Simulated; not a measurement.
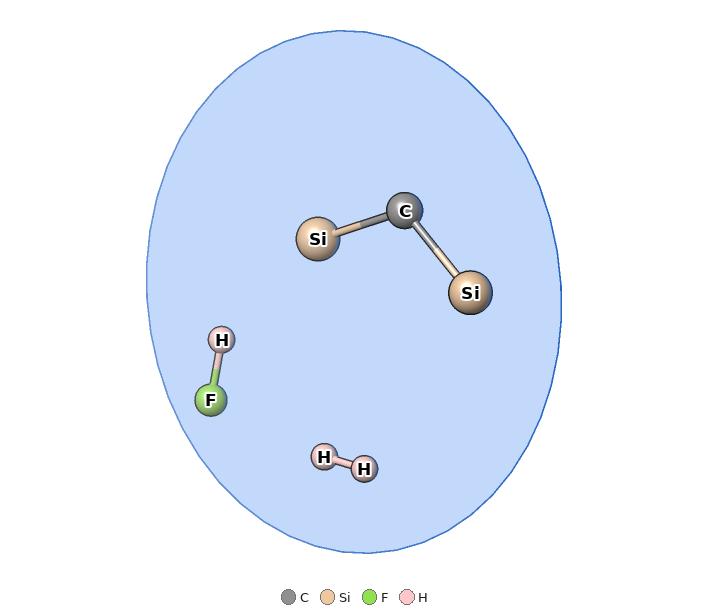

All proper rotation axes (lines) and mirror planes (discs) of the structure are drawn in. Distant atoms are faded towards the background colour. The geometry was computed by an optimisation with PBE-D4/def2-SVP. No frequency run is at hand to confirm it as a minimum.

Name the symmetry elements and the point group.

It has 1 mirror plane. Point group Cs. The group has 2 operations. The geometry is achiral, and symmetry allows a dipole moment.

Cost: the run behind this (7 atoms in its input) took 37 s of wall time on 2 threads of Intel Xeon Platinum 8375C. The host was shared, and the program was a development build.
